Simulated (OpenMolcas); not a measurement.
# [C2CuO6]2− (SMILES O=C1[O][Cu-2]2([O]1)[O]C(=O)[O]2), step by step

We compute a series of 9 runs (ROHF/ANO-R0, CASSCF(9,5)/ANO-R1, CASPT2(9,5)/ANO-R1, PC-NEVPT2(9,5)/ANO-R1, MC-PDFT[ftrevPBE](9,5)/ANO-R1, SC-NEVPT2(9,5)/ANO-R1, CASPT2[IPEA 0.1](9,5)/ANO-R1) of [C2CuO6]2−. 

The results are computed with OpenMolcas 26.06.

1 further run of the same task is left out (it didn't finish).

## 1. The system as given

[C2CuO6]2−: 9 atoms, total charge -2, spin state doublet. As SMILES, `O=C1[O][Cu-2]2([O]1)[O]C(=O)[O]2`. Geometry: a GFN2-xTB relaxation, a rough one for these elements and not checked as a minimum.

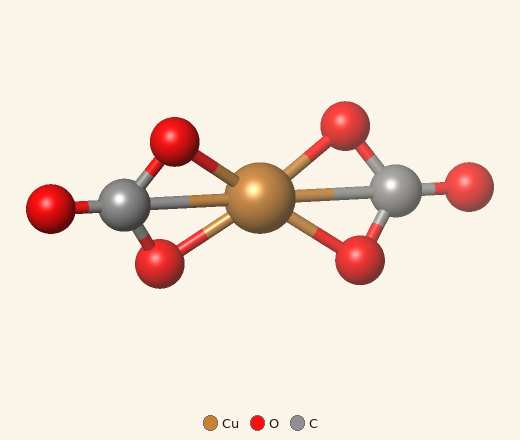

The structure, seen from a chosen angle (copper orange, oxygen red, carbon grey).

## 2. A single-point energy at ROHF/ANO-R0 (sfX2C) (run 1)

step1.input

```
* C2CuO6 Hartree-Fock
&GATEWAY
BASISSET
Cu.ANO-R0....
Cu1 -0.000020 0.000020 -0.000770 angstrom
End of Basis
BASISSET
O.ANO-R0....
O2 1.814000 0.387630 0.352610 angstrom
O4 2.458850 2.488890 -0.002910 angstrom
O5 0.365530 1.817880 -0.356880 angstrom
O6 -1.816920 -0.383670 0.341880 angstrom
O8 -2.458790 -2.488910 0.005150 angstrom
O9 -0.362780 -1.821720 -0.339660 angstrom
End of Basis
BASISSET
C.ANO-R0....
C3 1.596270 1.615540 -0.002680 angstrom
C7 -1.596140 -1.615660 0.003260 angstrom
End of Basis
FINITE
RX2C
&SEWARD
&SCF
UHF
CHARGE=-2
SPIN=2
PRORBITALS=1
&RASSCF
FILEORB=$Project.UnaOrb
SPIN=2
NACTEL=1 0 0
INACTIVE=45
RAS2=1
OUTORBITALS=Canonical
ORBLISTING=NoCore
```

On the command line:

```console
$ export MOLCAS_MEM=1860
$ pymolcas step1.input > step1.log
```

The program printed:

```text
--- Start Module: gateway ---
[...]
--- Stop Module: gateway /rc=_RC_ALL_IS_WELL_ ---
[...]
      Basis functions           55
[...]
--- Start Module: scf ---
[...]
       Convergence after  20 Iterations
[...]
::    Total SCF energy                              -2177.1864311475
[...]
      Total spin, S                                     0.5031070718
[...]
--- Stop Module: scf /rc=_RC_ALL_IS_WELL_ ---
[...]
--- Start Module: rasscf ---
[...]
      Number of active orbitals                  1
[...]
      Spin quantum number                      0.5
[...]
      Active orbitals                            1
[...]
      Number of CSFs                             1
[...]
      Number of root(s) required                 1
[...]
      Convergence after  9 iterations
[...]
      printout of CI-coefficients larger than  0.05 for root  1
      energy=   -2177.185336
      conf/sym  1     Coeff  Weight
             1  u   1.00000 1.00000
      Natural orbitals and occupation numbers for root  1
      sym 1:   1.000000
      ************************************************************************************************************************
      *                                                    Final results                                                     *
[...]
::    RASSCF root number  1 Total energy:  -2177.18533563
[...]
      Total electronic charge=   91.000000
      Total            charge=   -2.000000
[...]
      Dipole Moment (debye):
      Origin of the operator (angstrom)=   -0.0000    0.0000   -0.0002
                   X=  1.4586E-04               Y= -4.6649E-05               Z= -4.6802E-03           Total=  4.6827E-03
      Center of Charge (angstrom)
[...]
--- Stop Module: rasscf /rc=_RC_ALL_IS_WELL_ ---
[...]
```

Wall time 11 s (1 thread of Arm Neoverse V2, shared host); peak memory 0.41 GiB.

## 3. The excited states at CASSCF(9,5)/ANO-R1 (sfX2C, RICD fitting, 5 states averaged) (run 2)

step2.inp

```
* C2CuO6 CASSCF

&gateway
 basisset
 Cu.ANO-R0....
 Cu1 -0.000020 0.000020 -0.000770 angstrom
 End of Basis
 basisset
 O.ANO-R0....
 O2 1.814000 0.387630 0.352610 angstrom
 O4 2.458850 2.488890 -0.002910 angstrom
 O5 0.365530 1.817880 -0.356880 angstrom
 O6 -1.816920 -0.383670 0.341880 angstrom
 O8 -2.458790 -2.488910 0.005150 angstrom
 O9 -0.362780 -1.821720 -0.339660 angstrom
 End of Basis
 basisset
 C.ANO-R0....
 C3 1.596270 1.615540 -0.002680 angstrom
 C7 -1.596140 -1.615660 0.003260 angstrom
 End of Basis
 finite
 rx2c

&seward

&rasscf
 fileorb
 $CurrDir/step1.RasOrb
 alter
 4
 1 24 42
 1 25 43
 1 26 44
 1 27 45
 spin
 2
 nactel
 9 0 0
 inactive
 41
 ras2
 5
 ciroot
 5 5 1
 orblisting
 Nothing
>>> COPY $Project.RunFile RUNFIL1
>>> COPY $Project.RasOrb INPORB

&gateway
 basisset
 Cu.ANO-R1....
 Cu1 -0.000020 0.000020 -0.000770 angstrom
 End of Basis
 basisset
 O.ANO-R1....
 O2 1.814000 0.387630 0.352610 angstrom
 O4 2.458850 2.488890 -0.002910 angstrom
 O5 0.365530 1.817880 -0.356880 angstrom
 O6 -1.816920 -0.383670 0.341880 angstrom
 O8 -2.458790 -2.488910 0.005150 angstrom
 O9 -0.362780 -1.821720 -0.339660 angstrom
 End of Basis
 basisset
 C.ANO-R1....
 C3 1.596270 1.615540 -0.002680 angstrom
 C7 -1.596140 -1.615660 0.003260 angstrom
 End of Basis
 ricd
 finite
 rx2c

&seward
>>> COPY $Project.RunFile RUNFIL2

&expbas

&rasscf
 fileorb
 $Project.ExpOrb
 spin
 2
 nactel
 9 0 0
 inactive
 41
 ras2
 5
 ciroot
 5 5 1
 orblisting
 NoCore
 orbappear
 Compact
```

On the command line:

```console
$ export MOLCAS_MEM=1860
$ pymolcas step2.inp > step2.log
```

The program printed:

```text
--- Start Module: gateway ---
[...]
--- Stop Module: gateway /rc=_RC_ALL_IS_WELL_ ---
[...]
      Basis functions           55
[...]
      Number of active orbitals                  5
[...]
      Spin quantum number                      0.5
[...]
      Active orbitals                            5
[...]
      Number of CSFs                             5
[...]
      Number of root(s) required                 5
[...]
      Convergence after 18 iterations
[...]
      printout of CI-coefficients larger than  0.05 for root  1
      energy=   -2177.183858
      conf/sym  11111     Coeff  Weight
             1  2222u  -0.70761 0.50071
             3  22u22   0.70636 0.49894
[...]
      Natural orbitals and occupation numbers for root  1
      sym 1:   2.000000   2.000000   2.000000   2.000000   1.000000
      Natural orbitals and occupation numbers for root  2
      sym 1:   2.000000   1.000000   2.000000   2.000000   2.000000
      Natural orbitals and occupation numbers for root  3
      sym 1:   2.000000   2.000000   1.000000   2.000000   2.000000
[...]
::    RASSCF root number  1 Total energy:  -2177.18385772
::    RASSCF root number  2 Total energy:  -2177.09818657
[...]
      Basis functions          143
[...]
--- Start Module: expbas ---
[...]
--- Stop Module: expbas /rc=_RC_ALL_IS_WELL_ ---
--- Start Module: rasscf ---
[...]
      Convergence after 16 iterations
[...]
      Natural orbitals and occupation numbers for root  2
      sym 1:   1.000000   2.000000   2.000000   2.000000   2.000000
      Natural orbitals and occupation numbers for root  3
      sym 1:   1.000000   2.000000   2.000000   2.000000   2.000000
      Natural orbitals and occupation numbers for root  4
      sym 1:   2.000000   2.000000   2.000000   2.000000   1.000000
      Natural orbitals and occupation numbers for root  5
      sym 1:   2.000000   2.000000   2.000000   1.000000   2.000000
      ************************************************************************************************************************
      *                                                    Final results                                                     *
[...]
::    RASSCF root number  2 Total energy:  -2178.66047714
::    RASSCF root number  3 Total energy:  -2178.65652757
::    RASSCF root number  4 Total energy:  -2178.64899176
::    RASSCF root number  5 Total energy:  -2178.64350072
[...]
      Total electronic charge=   91.000000
      Total            charge=   -2.000000
[...]
      Dipole Moment (debye):
      Origin of the operator (angstrom)=   -0.0000    0.0000   -0.0002
                   X=  6.8778E-05               Y=  2.8467E-05               Z= -5.4322E-03           Total=  5.4327E-03
      Center of Charge (angstrom)
[...]
--- Stop Module: rasscf /rc=_RC_ALL_IS_WELL_ ---
[...]
```

It took 42 s on 1 thread of Arm Neoverse V2, shared host; peak memory 0.41 GiB.

The roots found:

| excited state | energy (eV) |
| --- | --- |
| 1 | 1.428 |
| 2 | 1.535 |
| 3 | 1.740 |
| 4 | 1.890 |

Runs 3 to 8 aren't shown in full; the table further down has their settings and results.

## 4. The vertical excitations at CASPT2[IPEA 0.1](9,5)/ANO-R1 (sfX2C, RICD fitting, ipea shift 0.1 Eh, pt2 variant XDW, real shift 0.3 Eh, 5 states averaged) (run 9)

step9.inp

```
>>> EXPORT MOLCAS_PRINT=2

&gateway
 basisset
 Cu.ANO-R1....
 Cu1 -0.000020 0.000020 -0.000770 angstrom
 End of Basis
 basisset
 O.ANO-R1....
 O2 1.814000 0.387630 0.352610 angstrom
 O4 2.458850 2.488890 -0.002910 angstrom
 O5 0.365530 1.817880 -0.356880 angstrom
 O6 -1.816920 -0.383670 0.341880 angstrom
 O8 -2.458790 -2.488910 0.005150 angstrom
 O9 -0.362780 -1.821720 -0.339660 angstrom
 End of Basis
 basisset
 C.ANO-R1....
 C3 1.596270 1.615540 -0.002680 angstrom
 C7 -1.596140 -1.615660 0.003260 angstrom
 End of Basis
 ricd
 finite
 rx2c

&seward

&rasscf
 fileorb = $CurrDir/step2.RasOrb
 spin = 2
 nactel = 9 0 0
 inactive = 41
 ras2 = 5
 ciroot = 5 5 1
 orblisting = NoCore
 orbappear = Compact
 prwf = 0.2

&caspt2
 xmultistate = all
 dwms = 50
 dwtype = 2
 ipea = 0.1
 shift = 0.3
```

On the command line:

```console
$ export MOLCAS_MEM=1860
$ pymolcas step9.inp > step9.log
```

The program printed:

```text
--- Start Module: gateway ---
[...]
--- Stop Module: gateway /rc=_RC_ALL_IS_WELL_ ---
[...]
      Basis functions          143
[...]
--- Start Module: rasscf ---
[...]
      Number of active orbitals                  5
[...]
      Spin quantum number                      0.5
[...]
      Active orbitals                            5
[...]
      Number of CSFs                             5
[...]
      Number of root(s) required                 5
[...]
      Convergence after  4 iterations
[...]
      printout of CI-coefficients larger than  0.20 for root  1
      energy=   -2178.712945
      conf/sym  11111     Coeff  Weight
             1  2222u   0.93164 0.86795
             3  22u22  -0.21478 0.04613
             4  2u222  -0.28727 0.08253
[...]
      Natural orbitals and occupation numbers for root  1
      sym 1:   2.000000   2.000000   2.000000   2.000000   1.000000
      Natural orbitals and occupation numbers for root  2
      sym 1:   2.000000   1.000000   2.000000   2.000000   2.000000
      Natural orbitals and occupation numbers for root  3
      sym 1:   1.000000   2.000000   2.000000   2.000000   2.000000
      Natural orbitals and occupation numbers for root  4
      sym 1:   2.000000   2.000000   1.000000   2.000000   2.000000
      Natural orbitals and occupation numbers for root  5
      sym 1:   2.000000   2.000000   2.000000   1.000000   2.000000
      ************************************************************************************************************************
      *                                                    Final results                                                     *
[...]
::    RASSCF root number  1 Total energy:  -2178.71294504
::    RASSCF root number  2 Total energy:  -2178.66047729
[...]
      Total electronic charge=   91.000000
      Total            charge=   -2.000000
[...]
      Dipole Moment (debye):
      Origin of the operator (angstrom)=   -0.0000    0.0000   -0.0002
                   X=  6.8751E-05               Y=  2.8370E-05               Z= -5.4320E-03           Total=  5.4325E-03
      Center of Charge (angstrom)
[...]
--- Stop Module: rasscf /rc=_RC_ALL_IS_WELL_ ---
[...]
--- Start Module: caspt2 ---
[...]
::    XDW-CASPT2 Root  2     Total energy:  -2180.56924464
::    XDW-CASPT2 Root  3     Total energy:  -2180.56747911
::    XDW-CASPT2 Root  4     Total energy:  -2180.55757653
::    XDW-CASPT2 Root  5     Total energy:  -2180.54935114
[...]
--- Stop Module: caspt2 /rc=_RC_ALL_IS_WELL_ ---
[...]
```

Wall time 61 s (1 thread of Arm Neoverse V2, shared host); peak memory 0.26 GiB.

The roots found:

| excited state | energy (eV) |
| --- | --- |
| 1 | 2.034 |
| 2 | 2.082 |
| 3 | 2.351 |
| 4 | 2.575 |

## 5. All runs side by side

| run | level | integral approximation | task | energy (Eh) | wall time |
| --- | --- | --- | --- | --- | --- |
| 1 | ROHF/ANO-R0 (sfX2C) | none | energy | -2177.185336 | 11 s |
| 2 | CASSCF(9,5)/ANO-R1 (sfX2C, RICD fitting, 5 states averaged) | RICD | excited | -2178.712945 | 42 s |
| 3 | CASSCF(9,5)/ANO-R1 (sfX2C, RICD fitting, multiplet size 2, 5 states averaged) | RICD | magnetism | -2178.712945 | 22 s |
| 4 | CASPT2(9,5)/ANO-R1 (sfX2C, RICD fitting, ipea shift 0.25 Eh, multiplet size 2, pt2 variant SS, 5 states averaged) | RICD | magnetism | -2180.652159 | 60 s |
| 5 | PC-NEVPT2(9,5)/ANO-R1 (sfX2C, RICD fitting, pt2 variant QD-PC-NEVPT2, 5 states averaged) | RICD | excited | -2180.609575 | 41 s |
| 6 | MC-PDFT[ftrevPBE](9,5)/ANO-R1 (sfX2C, RICD fitting, 5 states averaged) | RICD | excited | -2182.998546 | 35 s |
| 7 | CASPT2(9,5)/ANO-R1 (sfX2C, RICD fitting, ipea shift 0.25 Eh, pt2 variant SS) | RICD | energy | -2180.652818 | 32 s |
| 8 | SC-NEVPT2(9,5)/ANO-R1 (sfX2C, RICD fitting, pt2 variant SC-NEVPT2) | RICD | energy | -2180.608847 | 27 s |
| 9 | CASPT2[IPEA 0.1](9,5)/ANO-R1 (sfX2C, RICD fitting, ipea shift 0.1 Eh, pt2 variant XDW, real shift 0.3 Eh, 5 states averaged) | RICD | excited | -2180.643975 | 61 s |

## 6. Outcome

| quantity | value |
| --- | --- |
| run 9, CASPT2[IPEA 0.1](9,5)/ANO-R1: energy of the lowest of 5 roots | -2180.64398 Eh |
| run 9, CASPT2[IPEA 0.1](9,5)/ANO-R1: lowest excitation energy within this active space | 2.03 eV |

What this shows: In run 1 the basis is minimal, so the values are rough. All runs together took 5.5 min, the longest 61 s.
